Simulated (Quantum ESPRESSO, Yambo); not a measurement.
# Quasiparticle gap of BiSI (2H monolayer (Janus)) in Yambo, part 3 of 3

How does a plane-wave GW calculation on BiSI (2H monolayer (Janus)) run from the first input to the gap?

Quantum ESPRESSO 7.5 and Yambo 5.3.0; PBE and many-body steps on it, plane waves. Known limits of the many-body steps: not at the basis limit.

So far. Step 3 (Bands along the symmetry lines): The gap is 0.739 eV, −0.021 eV from the run before at this level. Step 4 (Empty states on the mesh, 6×6×1 mesh, 296 bands): On this mesh the gap is 0.761 eV.

## Step 6: Screening and self-energy, 6×6×1 mesh, 296 bands, screening to 108.8 eV

G0W0 replaces the xc potential by the self-energy, built once from these orbitals. Only a window of levels is corrected, while the sums run over the empty bands that the input names.

This step: G0W0 on PBE with spin-orbit coupling, plane waves, norm-conserving pseudopotentials.

File gw3.in:

```
HF_and_locXC
gw0
dyson
ppa
em1d
rim_cut
rim_w
RandQpts= 3000000
RandGvec= 100 RL
CUTGeo= "slab z"
RandGvecW= 9 RL
EXXRLvcs= 76 Ry
VXCRLvcs= 304 Ry
Chimod= "HARTREE"
% BndsRnXp
 1 | 296 |
%
NGsBlkXp= 8 Ry
% LongDrXp
 1 | 1 | 0 |
%
% GbndRnge
 1 | 296 |
%
DysSolver= "n"
ExtendOut
PPAPntXp= 27.21138 eV
% QPkrange
 1 | 1 | 43 | 50 |
%
```

Run with:

```sh
$ OMP_NUM_THREADS=1 mpirun -n 4 yambo -F gw3.in -J gw3 -C gw3 > gw3.log
```

What it wrote:

```text
 Yambo, version 5.3.0

 [02] CORE Variables Setup
 =========================

  [... cell, symmetries and grids as in the set-up ...]

  [02.05] Energies & Occupations
  ==============================

  [X] === General ===
  [X] Electronic Temperature                        :  0.000000  0.000000 [eV K]
  [X] Bosonic    Temperature                        :  0.000000  0.000000 [eV K]
  [X] Finite Temperature mode                       : no
  [X] El. density                                   :  0.19886E+24 [cm-3]
  [X] Fermi Level                                   : -0.224865 [eV]

  [X] === Gaps and Widths ===
  [X] Conduction Band Min                           :  0.760591 [eV]
  [X] Valence Band Max                              :  0.000000 [eV]
  [X] Filled Bands                                  :   46
  [X] Empty Bands                                   :   47  296
  [X] Direct Gap                                    :  0.760591 [eV]
  [X] Direct Gap localized at k                     :  1
  [X] Indirect Gap                                  :  0.760591 [eV]
  [X] Indirect Gap between kpts                     :  1  1
  [X] Last valence band width                       :  0.816660 [eV]
  [X] 1st conduction band width                     :  0.603517 [eV]

 [03] Transferred momenta grid and indexing
 ==========================================

 IBZ Q-points                                      :   7
 BZ  Q-points                                      :   36

 K/Q-points units:
 rlu = crystal or reduced units; cc = cartesian coordinates; iku = interal k-units

 Q [1]          [rlu]:  0.000000  0.000000  0.000000
 Q [2]          [rlu]:  0.15246E-16  0.16667       0.0000
 Q [3]          [rlu]:  0.30491E-16  0.33333       0.0000
 Q [4]          [rlu]: -0.45737E-16 -0.50000       0.0000
 Q [5]          [rlu]:  0.166667  0.166667  0.000000
 Q [6]          [rlu]:  0.166667  0.333333  0.000000
 Q [7]          [rlu]:  0.333333  0.333333  0.000000

 [04] Coloumb potential Random Integration (RIM)
 ===============================================

 Performing RIM of v_slab

  [04.01] RIM initialization
  ==========================

  * Diagonal components only detected *

  8 x (sBL volume)        :  0.035311 [a.u.]
  sBZ random points       :  3000000
  Points outside the sBZ  :  24001124
  RL volume               :  0.158901 [a.u.]
  Integrated volume       :  0.158894 [a.u.]

  [04.02] RIM integrals
  =====================

  Gamma point sphere radius             :  0.036772 [a.u.]
  Points outside the sphere             :  2398760
  [Int_sBZ(q=0) 1/q^2]*(Vol_sBZ)^(-1/3) =:  7.494561
                                 should be <:  7.795600

  Summary of Coulomb integrals for non-metallic bands |Q|[au] RIM/Bare

  Q [1] 0.100000E-4 0.961384 * Q [2] 0.156609 0.999992
  Q [5] 0.271255 1.025020 * Q [3] 0.313218 1.023837
  Q [6] 0.414349 1.017595 * Q [4] 0.469827 1.014691
  Q [7] 0.542510 1.011196
  Non-periodic chartesian directions : none
  Optical renormalization            :  30.23562 [au]
  Polarizability dimension           : length

 [05] Coloumb potential CutOffslab
 =================================

 Cut directionsZ
 Slab Cutoff:Z
 Symmetry test passed : yes

 [06] Dipoles
 ============

  [06.01] Setup: observables and procedures
  =========================================

  [WARNING] [x,Vnl] slows the Dipoles computation. To neglect it rename the ns.kb_pp file

 [07] Dynamic Dielectric Matrix (PPA)
 ====================================

 [WR./gw3//ndb.pp]---------------------------------------------------------------
  Brillouin Zone Q/K grids (IBZ/BZ)                :    7   36    7   36
  RL vectors                                       :  20705 [WF]
  Coulomb cutoff potential                         : slab z
  Electronic Temperature                           :  0.000000 [K]
  Bosonic    Temperature                           :  0.000000 [K]
  PPA    diel. fun.  energies                      : Perdew, Burke & Ernzerhof(X)+Perdew, Burke & Ernzerhof(C)
  wavefunctions                                    : Perdew, Burke & Ernzerhof(X)+Perdew, Burke & Ernzerhof(C)
  Global Gauge                                     : length
  X matrix size                                    :   627
  X band range                                     :    1  296
  X e/h energy range                               : -1.000000 -1.000000 [eV]
  X Time ordering                                  : R
  X Hxc Kernel                                     : HARTREE
  X Drude frequency                                :  0.000000  0.000000
  X poles                                          :  100.0000 [o/o]
  RL vectors in the sum                            :  20705
  [r,Vnl] included                                 : yes
  Field direction                                  :  0.707107E-5  0.707107E-5   0.00000
  BZ energy Double Grid                            : no
  BZ energy DbGd points                            : 0
  BZ Q point size factor                           : -1.000000
  X Optical Averaged directions                    : none

 [08] Local Exchange-Correlation + Non-Local Fock
 ================================================

 [VXC] Plane waves :  139871
 [EXS] Plane waves :  17543

 QP @ state[ 1 ] K range:  1  1
 QP @ state[ 1 ] b range:   43   50

 [xc] Functional : Perdew, Burke & Ernzerhof(X)+Perdew, Burke & Ernzerhof(C)
 [xc] LIBXC used to calculate xc functional
  PP Number of Atomic Species                      :  3
  NLCC RL compoments                               :  139871
  PP Number of Atomic Species                      :  3
  NLCC RL compoments                               :  139871

 [xc] E_xc :  -29.88285 [Ha]
      E_xc :  -59.76569 [Ry]

  Local XC kind (lXC) : Perdew, Burke & Ernzerhof(X)+Perdew, Burke & Ernzerhof(C)
  Non-Local XC kind (nlXC) : Hartree-Fock

  Corrections @ K [1] :  [eV]
 <43|nlXC|43> = -16.38299 -0.10438E-16 <43|lXC|43> = -12.89421  0.47204E-16
 <44|nlXC|44> = -16.38300  0.40333E-17 <44|lXC|44> = -12.89421 -0.11801E-16
 <45|nlXC|45> = -16.00329  0.57309E-17 <45|lXC|45> = -12.83848 -0.99312E-17
 <46|nlXC|46> = -16.00329  0.72921E-18 <46|lXC|46> = -12.83848  0.41243E-17
 <47|nlXC|47> = -10.14370 -0.15089E-17 <47|lXC|47> = -12.55513 -0.18882E-15
 <48|nlXC|48> = -10.14370 -0.41250E-18 <48|lXC|48> = -12.55513  0.94408E-16
 <49|nlXC|49> = -7.682248  0.13457E-17 <49|lXC|49> = -11.18823 -0.94408E-16
 <50|nlXC|50> = -7.682248  0.49347E-18 <50|lXC|50> = -11.18823  0.28323E-15

 [09] Dyson equation: Newton solver
 ==================================

  [09.01] RIM-W interpolation
  ===========================

  [WARNING] RIM-W works only for 2D semiconductors with slab cutoff
  Found compatible q grid: 2D
  q_min[ 1 ]:  0.16667      0.25606E-11   0.0000     [rlu]
   0.166667  0.083333  0.000000 [iku]
  q_min[ 2 ]:  0.15246E-16  0.16667       0.0000     [rlu]
   0.15246E-16  0.16667       0.0000     [iku]
  G-vectors :   9
  G-vectors loaded:   63
  Number of interpolated frequencies:  2

  Evaluating coefficients q = 0
  Evaluating coefficients q = 0

  [09.02] RIM-W integrals
  =======================

  8 x (sBL volume)        :  0.035311 [a.u.]
  sBZ random points       :  3000000
  Points outside the sBZ  :  24001124
  RL volume               :  0.158901 [a.u.]
  Integrated volume       :  0.158894 [a.u.]

  [09.03] RIM integrals
  =====================

  Comparison between head Wc = W - v averages: < Wc > [au] RIM-W/RIM

   < -Wc [Q = 1] > 0.324503E-1 0.442074E-4 * < -Wc [Q = 2] > 0.005348 0.005195
   < -Wc [Q = 3] > 0.001034 0.001016 * < -Wc [Q = 4] > 0.355284E-3 0.351644E-3
   < -Wc [Q = 5] > 0.001486 0.001457 * < -Wc [Q = 6] > 0.502351E-3 0.497266E-3
   < -Wc [Q = 7] > 0.241621E-3 0.240141E-3

  Comparison between head Wc = W - v averages: < Wc > [au] RIM-W/RIM

   < -Wc [G = 1,G`=0] > 0.324503E-1 0.442074E-4 * < -Wc [G = 2,G`=0] >-0.001677 0.000000
   < -Wc [G = 3,G`=0] >-0.001677 0.000000 * < -Wc [G = 4,G`=0] >-0.384827E-4  0.00000
   < -Wc [G = 5,G`=0] >-0.384813E-4  0.00000 * < -Wc [G = 6,G`=0] > 0.147505E-3  0.00000
   < -Wc [G = 7,G`=0] > 0.147503E-3  0.00000 * < -Wc [G = 8,G`=0] >-0.150633E-4  0.00000
   < -Wc [G = 9,G`=0] >-0.150637E-4  0.00000

 [10] G0W0 (W PPA)
 =================

 [  GW  ] Bands range     :    1  296
 [GW/PPA] G damping       :  0.100000 [eV]

 QP @ state[ 1 ] K range:  1  1
 QP @ state[ 1 ] b range:   43   50

  Sc/G bands                                       :    1  296
  Sc/G damping                                     :  0.100000 ev
  Sc bands terminator                              : no
  Sx RL components                                 :  17543

  QP @ state[ 1 ] K range                          :  1  1
  QP @ state[ 1 ] b range                          :   43   50
  GF energies kind                                 : Perdew, Burke & Ernzerhof(X)+Perdew, Burke & Ernzerhof(C)
  GF WF`s kind                                     : Perdew, Burke & Ernzerhof(X)+Perdew, Burke & Ernzerhof(C)
  Xs energies kind                                 : Perdew, Burke & Ernzerhof(X)+Perdew, Burke & Ernzerhof(C)
  Xs WF`s kind                                     : Perdew, Burke & Ernzerhof(X)+Perdew, Burke & Ernzerhof(C)

 [14] Game Over & Game summary
```

This step gave:

```
G0W0 gap on the points computed              : 2.316 eV
starting gap on the mesh                     : 0.7606 eV
k of the valence top                         : 0, 0, 0
k of the conduction bottom                   : 0, 0, 0
least direct G0W0 gap on the computed points : 2.316 eV
Z at the valence top                         : 0.7489
Z at the conduction bottom                   : 0.7573
```

The gap on the mesh goes from 0.76 eV to 2.32 eV, a correction of +1.55 eV.

Limits: finite bands, cutoff and mesh. v1 is the top filled band, c1 the lowest empty one. Levels before and after the correction, in eV, zero at the valence-band top of each column:

|  | conduction bottom | valence top |
| --- | --- | --- |
| Kohn-Sham | 0.76 | 0.00 |
| G0W0 | 2.32 | 0.00 |

|  | level | energy (eV) |
| --- | --- | --- |
| Kohn-Sham | Γ v4-v3 | -0.634 |
| Kohn-Sham | Γ v2-v1 | 0.000 |
| Kohn-Sham | Γ c1-c2 | 0.761 |
| Kohn-Sham | Γ c3-c4 | 2.574 |
| G0W0 | Γ v4-v3 | -0.634 |
| G0W0 | Γ v2-v1 | 0.000 |
| G0W0 | Γ c1-c2 | 2.316 |
| G0W0 | Γ c3-c4 | 4.098 |

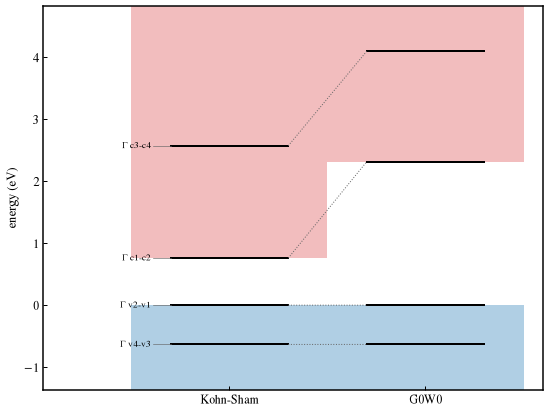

Levels before and after the correction. Shaded: valence and conduction bands.

## Step 7: Where the time went

Times are wall times on the hardware named with each run, good to a factor of about two.

| step | time | memory (GiB) |
| --- | --- | --- |
| ground state | 2.8 min | 2.0 |
| bands along the symmetry lines | 1.7 min | 1.2 |
| empty states on the mesh | 7.3 min | 3.8 |

## Step 8: Results

```yaml
pbe_gap: 0.74 eV, indirect (only 21 meV under the direct gap)
g0w0_gap_on_the_mesh: 2.32 eV
g0w0_gap_over_the_zone_rigid_shift: 2.29 eV
gw_settings: 6×6×1 mesh, 296 bands, screening to 108.8 eV, Godby-Needs plasmon pole
known_limits: not at the basis limit
```

**Reading.** G0W0 moves the gap on the mesh from 0.76 eV to 2.32 eV (+1.55 eV), with Z of 0.75 and 0.76 at the edges. The mesh misses the band edges by 0.02 eV in all; a rigid shift gives 2.29 eV for the zone. Only 1 of the mesh's irreducible points was corrected, so a valley elsewhere could overtake. The dearest step here is «screening and self-energy». Bands and cutoff are finite, so the gap is not at the basis limit. The miss can reach some tenths of an eV and take either sign; the mesh is an error of its own. In the G0W0 run levels were corrected at 1 k point alone, so a gap called «on the mesh» is the least over those, and an edge elsewhere would be missed.

[Paths, hosts, dates, memory and timing lines, banners, echoed tables and standing remarks are left out of the program output.]

[Logs are printed without paths, hosts, clocks, repeated set-up lines and the standing remarks that a program may print on its own settings, such as how far it seeks lower states.]

[Runs of the session that timed out or met a known fault of the program may be left out.]

[Hosts, paths, dates, database ids (printed as entryN), source tags and the programs' standing remarks are cut or masked in the printed files.]
